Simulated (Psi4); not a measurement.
# HF/6-311+G(d,p) run of CH2BFN− (SMILES N#C[BH2-]F)

Aim: the vertical singlet–triplet gap of CH2BFN− at HF/6-311+G**, from 2 runs. 

The calculation is run with Psi4 1.11.

1 further run of the same task is left out (set aside as unsound or not needed).

**1. The molecule**

The species is CH2BFN− (6 atoms), meant as a singlet with charge -1. As SMILES, `N#C[BH2-]F`. Geometry: relaxed at GFN2-xTB.

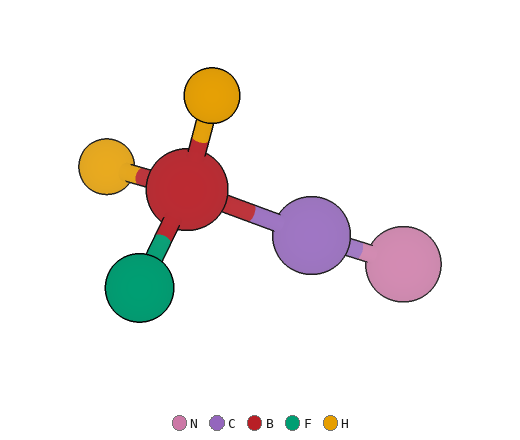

Viewed from a chosen angle; nitrogen pink, carbon purple, boron red, fluorine teal, hydrogen amber.

**2. A single-point energy at HF/6-311+G(d,p)**

The input, ch2bfn.json:

```json
{
 "schema_name": "qcschema_input",
 "schema_version": 1,
 "molecule": {
  "schema_name": "qcschema_molecule",
  "schema_version": 2,
  "symbols": ["N", "C", "B", "F", "H", "H"],
  "geometry": [1.36515705, -3.66094752, 1.55050139, 0.63251023, -1.77103243, 0.7369365, -0.2283923, 0.86334028, -0.3249573, -2.74261622, 0.67969669, -1.3744545, 1.23045737, 1.50044254, -1.99761059, -0.25713503, 2.38848154, 1.40956561],
  "molecular_charge": -1,
  "molecular_multiplicity": 1,
  "fix_symmetry": "c1",
  "fix_com": true,
  "fix_orientation": true
 },
 "driver": "energy",
 "model": {
  "method": "hf",
  "basis": "6-311+G**"
 },
 "keywords": {
  "puream": true,
  "e_convergence": 1e-09,
  "d_convergence": 1e-08,
  "scf_type": "pk",
  "scf_properties": ["WIBERG_LOWDIN_INDICES", "MAYER_INDICES", "MULLIKEN_CHARGES"]
 }
}
```

On the command line:

```console
$ psi4 --qcschema ch2bfn.json -n 1 --memory 1600MB
```

stdout:

```text
[...]
  Running in c1 symmetry.
[...]
  Nuclear repulsion =   87.630670142142947
[...]
  Multiplicity = 1
[...]
  Nalpha       = 15
  Nbeta        = 15
[...]
    Number of basis functions: 100
[...]
   @RHF iter   1:  -217.65836052635456   -1.44699e+00   4.43712e-03 ADIIS/DIIS
[...]
   @RHF iter  12:  -217.75443640519927   -3.74882e-11   9.71037e-09 DIIS
[...]
    Orbital Energies [Eh]
    ---------------------
    Doubly Occupied:
       1A    -26.041343     2A    -15.371950     3A    -11.058512
       4A     -7.408357     5A     -1.336245     6A     -1.023707
       7A     -0.603333     8A     -0.467789     9A     -0.435131
      10A     -0.426600    11A     -0.379098    12A     -0.304296
      13A     -0.298870    14A     -0.274565    15A     -0.224909
[...]
  @RHF Final Energy:  -217.75443640519927
   => Energetics <=
    Nuclear Repulsion Energy =             87.6306701421429466
    One-Electron Energy =                -479.4608001397508588
    Two-Electron Energy =                 174.0756935924086406
    Total Energy =                       -217.7544364051992716
[...]
 Multipole Moments:
 ------------------------------------------------------------------------------------
     Multipole            Electronic (a.u.)      Nuclear  (a.u.)        Total (a.u.)
 ------------------------------------------------------------------------------------
 L = 1.  Multiply by 2.5417464519 to convert [e a0] to [Debye]
 Dipole X            :         11.7239837          -11.5010244            0.2229593
 Dipole Y            :         22.8201191          -21.9299315            0.8901876
 Dipole Z            :         -0.8275315            0.6922067           -0.1353247
 Magnitude           :                                                    0.9276085
[...]
  Mulliken Charges: (a.u.)
   Center  Symbol    Alpha    Beta     Spin     Total
       1     N     3.73700  3.73700  0.00000 -0.47399
       2     C     3.02649  3.02649  0.00000 -0.05298
       3     B     2.41611  2.41611  0.00000  0.16778
       4     F     4.65455  4.65455  0.00000 -0.30910
       5     H     0.58292  0.58292  0.00000 -0.16585
       6     H     0.58293  0.58293  0.00000 -0.16585
   Total alpha = 15.00000, Total beta = 15.00000, Total charge = -1.00000
  Mayer Bond Indices:
[...]
```

The result, in JSON:

```text
{
 "driver": "energy",
 "model": {
  "method": "hf",
  "basis": "6-311+G**"
 },
 "success": true,
 "return_result": -217.75443640519927,
 "properties": {
  "calcinfo_nbasis": 100,
  "calcinfo_nmo": 100,
  "calcinfo_nalpha": 15,
  "calcinfo_nbeta": 15,
  "calcinfo_natom": 6,
  "nuclear_repulsion_energy": 87.63067014214295,
  "return_energy": -217.75443640519927,
  "scf_one_electron_energy": -479.46080013975086,
  "scf_two_electron_energy": 174.07569359240864,
  "scf_dipole_moment": [0.22295926763717944, 0.8901875764341582, -0.13532471883786068],
  "scf_total_energy": -217.75443640519927,
  "scf_iterations": 12
 }
}
```

Wall time 2.5 s (1 thread of Intel Xeon 6975P-C (Granite Rapids), shared host); peak memory 0.38 GiB.

**3. The triplet at the same level**

The input, input.dat:

```
memory 1600 MB

molecule mol {
  -1 3
  N      0.722410    -1.937290     0.820490
  C      0.334710    -0.937190     0.389970
  B     -0.120860     0.456860    -0.171960
  F     -1.451330     0.359680    -0.727330
  H      0.651130     0.794000    -1.057090
  H     -0.136070     1.263930     0.745910
  symmetry c1
}

set globals {
  reference     uhf
  puream        true
  e_convergence 1e-09
  d_convergence 1e-08
  scf_type      pk
  maxiter       200
}

e_tot, wfn = energy("scf/6-311+G**", return_wfn=True)
oeprop(wfn, "QUADRUPOLE", "DIPOLE", "MAYER_INDICES")
print_variables()
```

On the command line:

```console
$ psi4 -n 1 input.dat output.dat
```

output.dat:

```text
[...]
  Running in c1 symmetry.
[...]
  Nuclear repulsion =   87.630670084600951
[...]
  Multiplicity = 3
[...]
  Nalpha       = 16
  Nbeta        = 14
[...]
    Number of basis functions: 100
[...]
   @UHF iter   1:  -217.29932474105942   -1.08796e+00   5.49254e-03 ADIIS/DIIS
[...]
   @UHF iter  39:  -217.53152527691924   -1.59730e-11   8.80146e-09 DIIS
[...]
   @S^2 Observed:                2.116368865E+00
[...]
    Orbital Energies [Eh]
    ---------------------
    Alpha Occupied:
       1A    -26.165586     2A    -15.478930     3A    -11.138322
       4A     -7.563551     5A     -1.456655     6A     -1.129477
       7A     -0.743915     8A     -0.581760     9A     -0.578089
      10A     -0.554981    11A     -0.492047    12A     -0.456750
      13A     -0.430630    14A     -0.385227    15A     -0.376579
      16A      0.036639
    Alpha Virtual:
      17A      0.163324    18A      0.164328    19A      0.174003
      20A      0.220806    21A      0.247550    22A      0.257440
      23A      0.277318    24A      0.289867    25A      0.313736
[...]
  @UHF Final Energy:  -217.53152527691924
   => Energetics <=
    Nuclear Repulsion Energy =             87.6306700846009505
    One-Electron Energy =                -476.1169799367971223
    Two-Electron Energy =                 170.9547845752769604
    Total Energy =                       -217.5315252769192398
  UHF NO Occupations:
  HONO-2 :   14  A 1.9618187
  HONO-1 :   15  A 1.0000000
[...]
 Multipole Moments:
 ------------------------------------------------------------------------------------
     Multipole            Electronic (a.u.)      Nuclear  (a.u.)        Total (a.u.)
 ------------------------------------------------------------------------------------
 L = 1.  Multiply by 2.5417464519 to convert [e a0] to [Debye]
 Dipole X            :         -4.1508114            1.9589977           -2.1918137
 Dipole Y            :         -3.3178527            1.1493628           -2.1684899
 Dipole Z            :         -0.9189705            0.5560776           -0.3628929
 Magnitude           :                                                    3.1045268
 L = 2.  Multiply by 1.3450342976 to convert [e a0^2] to [Debye ang]
 Quadrupole XX       :       -119.7230354           80.5556202          -39.1674152
 Quadrupole XY       :         61.0175416          -66.8561981           -5.8386565
[...]
```

Run time: 5.1 s. Hardware: 1 thread of Intel Xeon 6975P-C (Granite Rapids), shared host; peak memory 0.38 GiB.

**4. Outcome**

Level: HF/6-311+G**.

```
                                                      quantity          value
                                         singlet: total energy  -217.75444 Eh
                                          singlet: HOMO energy       -6.12 eV
                                          singlet: LUMO energy        4.96 eV
singlet: HOMO–LUMO gap (to an unbound level, set by the basis)       11.08 eV
                                         triplet: total energy  -217.53153 Eh
                   triplet: HOMO energy (highest over α and β)        1.00 eV
                                                 triplet: ⟨S²⟩          2.116
              vertical energy of the triplet above the singlet       6.066 eV
```

At this shape the triplet lies 6.07 eV (140 kcal/mol) above the singlet. For an anion a state so high probably lies above electron detachment. ⟨S²⟩ (triplet) is 2.12 where a pure triplet has 2.00: the reference is spin-contaminated. The HOMO (triplet) lies at positive energy, 1.00 eV: the electron is unbound at this level or held by a compact basis; values depend on the basis.
